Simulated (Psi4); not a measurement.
# DSD-PBEP86/aug-cc-pVDZ (density fitting for correlation) run of C2H5F (SMILES CCF)

Aim: the energy change on altering one bond length of C2H5F at DSD-PBEP86/aug-cc-pVDZ (density fitting for correlation), from 2 runs. 

Program for the calculation: Psi4 1.11.

2 further runs of the same task are left out: 1 that didn't finish, 1 set aside as unsound or not needed.

### 1 The molecule

The species is C2H5F (8 atoms), meant as a singlet with charge 0. As SMILES, `CCF`. Geometry: relaxed at PBE0-D4/def2-TZVP.

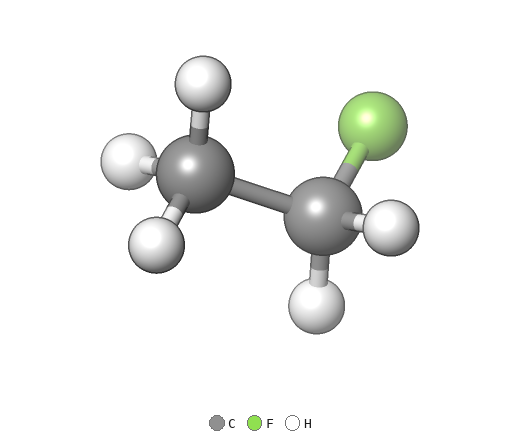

The structure, seen from a chosen angle (carbon grey, fluorine green, hydrogen white).

### 2 A single-point energy at DSD-PBEP86/aug-cc-pVDZ (density fitting for correlation)

The input, c2h5f_ase.py:

```python
import numpy as np
from ase.calculators.psi4 import Psi4
from ase import Atoms

mol = Atoms(['C', 'C', 'F', 'H', 'H', 'H', 'H', 'H'], positions=[
    [-0.431700, 0.566900, -0.264600],
    [0.378400, -0.599100, 0.230500],
    [1.663300, -0.186400, 0.546500],
    [-1.443900, 0.237400, -0.512600],
    [0.018600, 0.998500, -1.160400],
    [-0.500300, 1.343000, 0.499800],
    [0.464000, -1.381500, -0.529800],
    [-0.056300, -1.036000, 1.134800],
])
calc = Psi4(atoms=mol, method='dsd-pbep86', basis='aug-cc-pVDZ', memory='1600MB', num_threads=1, charge=0, multiplicity=1, label='psi4-calc', reference='rks')
calc.psi4.set_options({'puream': True, 'e_convergence': 1e-09, 'd_convergence': 1e-08, 'scf_type': 'pk', 'dft_radial_points': 99, 'dft_spherical_points': 590, 'num_frozen_docc': 3})
mol.calc = calc

print(f'energy: {mol.get_potential_energy():.6f} eV')
```

The run is started by

```
$ python c2h5f_ase.py
```

psi4-calc.dat:

```text
[...]
  Running in c1 symmetry.
[...]
  Nuclear repulsion =   79.415969119109718
[...]
  Multiplicity = 1
[...]
  Nalpha       = 13
  Nbeta        = 13
[...]
    Number of basis functions: 114
[...]
   @RKS iter   1:  -178.36605936556828   -5.07446e-01   4.12161e-03 DIIS/ADIIS
[...]
   @RKS iter  10:  -178.48475300186357   -2.54090e-11   8.45055e-09 DIIS
[...]
    Orbital Energies [Eh]
    ---------------------
    Doubly Occupied:
       1A    -25.727383     2A    -10.942364     3A    -10.863758
       4A     -1.456759     5A     -0.950210     6A     -0.788707
       7A     -0.634310     8A     -0.629456     9A     -0.588295
      10A     -0.520439    11A     -0.499444    12A     -0.456478
      13A     -0.442520
[...]
  @RKS Final Energy:  -178.48475300186357
   => Energetics <=
    Nuclear Repulsion Energy =             79.4159691191097181
    One-Electron Energy =                -402.0820517778266776
    Two-Electron Energy =                 150.7858508095914942
    DFT Exchange-Correlation Energy =      -6.6045211527381067
    Empirical Dispersion Energy =           0.0000000000000000
    VV10 Nonlocal Energy =                  0.0000000000000000
    Total Energy =                       -178.4847530018635666
[...]
 Multipole Moments:
 ------------------------------------------------------------------------------------
     Multipole            Electronic (a.u.)      Nuclear  (a.u.)        Total (a.u.)
 ------------------------------------------------------------------------------------
 L = 1.  Multiply by 2.5417464519 to convert [e a0] to [Debye]
 Dipole X            :          4.5207335           -5.2858605           -0.7651270
 Dipole Y            :         -0.7831068            0.6205919           -0.1625149
 Dipole Z            :          1.5754724           -1.7809000           -0.2054276
 Magnitude           :                                                    0.8087218
[...]
```

On the terminal:

```text
energy: -4864.066290 eV
```

It took 27 s on 1 thread of Intel Xeon Platinum 8488C (Sapphire Rapids), shared host; peak memory 0.71 GiB.

### 3 The distorted shape

The input, c2h5f.py:

```python
import psi4

psi4.set_memory('1600 MB')
psi4.set_num_threads(1)
psi4.set_output_file('psi4.out', False)

molecule = psi4.geometry("""
0 1
C
C 1 1.503643
F 2 1.386054 1 110.09735
H 1 1.092988 2 109.86921 3 -179.99878
H 1 1.6373 4 108.36247 2 121.14449
H 1 1.091487 4 108.36434 2 -121.15127
H 2 1.094319 3 107.38351 1 121.66408
H 2 1.094351 7 108.64763 3 -115.84888
symmetry c1
""")

psi4.set_options({
    'puream': True,
    'e_convergence': 1e-09,
    'd_convergence': 1e-08,
    'scf_type': 'pk',
    'dft_radial_points': 99,
    'dft_spherical_points': 590,
    'num_frozen_docc': 3,
})

result, w = psi4.energy('dsd-pbep86/aug-cc-pVDZ', return_wfn=True)
print('E =', round(result, 9))
```

The run is started by

```
$ python c2h5f.py
```

psi4.out:

```text
[...]
  Running in c1 symmetry.
[...]
  Nuclear repulsion =   77.849462459794182
[...]
  Multiplicity = 1
[...]
  Nalpha       = 13
  Nbeta        = 13
[...]
    Number of basis functions: 114
[...]
   @RKS iter   1:  -178.26259433844771   -6.05945e-01   4.17271e-03 ADIIS/DIIS
[...]
   @RKS iter  11:  -178.40438082776123   -3.83693e-12   2.93204e-09 DIIS
[...]
    Orbital Energies [Eh]
    ---------------------
    Doubly Occupied:
       1A    -25.730909     2A    -10.951597     3A    -10.914035
       4A     -1.460163     5A     -0.948219     6A     -0.779707
       7A     -0.636589     8A     -0.632914     9A     -0.590168
      10A     -0.518095    11A     -0.480429    12A     -0.462428
      13A     -0.392710
[...]
  @RKS Final Energy:  -178.40438082776123
   => Energetics <=
    Nuclear Repulsion Energy =             77.8494624597941822
    One-Electron Energy =                -398.8209119009511596
    Two-Electron Energy =                 149.1308276152417420
    DFT Exchange-Correlation Energy =      -6.5637590018459768
    Empirical Dispersion Energy =           0.0000000000000000
    VV10 Nonlocal Energy =                  0.0000000000000000
    Total Energy =                       -178.4043808277612300
[...]
 Multipole Moments:
 ------------------------------------------------------------------------------------
     Multipole            Electronic (a.u.)      Nuclear  (a.u.)        Total (a.u.)
 ------------------------------------------------------------------------------------
 L = 1.  Multiply by 2.5417464519 to convert [e a0] to [Debye]
 Dipole X            :          0.5757953           -0.3807398            0.1950556
 Dipole Y            :         -2.9712307            3.8036834            0.8324527
 Dipole Z            :          3.8660155           -4.0816354           -0.2156199
 Magnitude           :                                                    0.8817688
[...]
```

The script printed:

```text
E = -178.676326486
```

Run time: 34 s. Hardware: 1 thread of Intel Xeon Platinum 8488C (Sapphire Rapids), shared host; peak memory 0.68 GiB.

### 4 Outcome

At DSD-PBEP86/aug-cc-pVDZ (density fitting for correlation), 3 core orbitals frozen:

| quantity | value |
| --- | --- |
| first shape: total energy | -178.75114 Eh |
| first shape: HOMO energy (SCF part's orbitals) | -12.04 eV |
| first shape: LUMO energy (SCF part's orbitals) | 0.65 eV |
| first shape: HOMO–LUMO gap (SCF part's orbitals) | 12.69 eV |
| distorted shape: total energy | -178.67633 Eh |
| distorted shape: HOMO energy (SCF part's orbitals) | -10.69 eV |
| distorted shape: LUMO energy (SCF part's orbitals) | 0.52 eV |
| distorted shape: HOMO–LUMO gap (SCF part's orbitals) | 11.21 eV |
| energy change with the C1–H5 bond stretched from 1.092 to 1.637 Å | 2.036 eV |

With the C1–H5 bond stretched from 1.092 to 1.637 Å the energy rises by 2.04 eV (47 kcal/mol). The first shape isn't relaxed at this level, so the change isn't measured from a minimum.
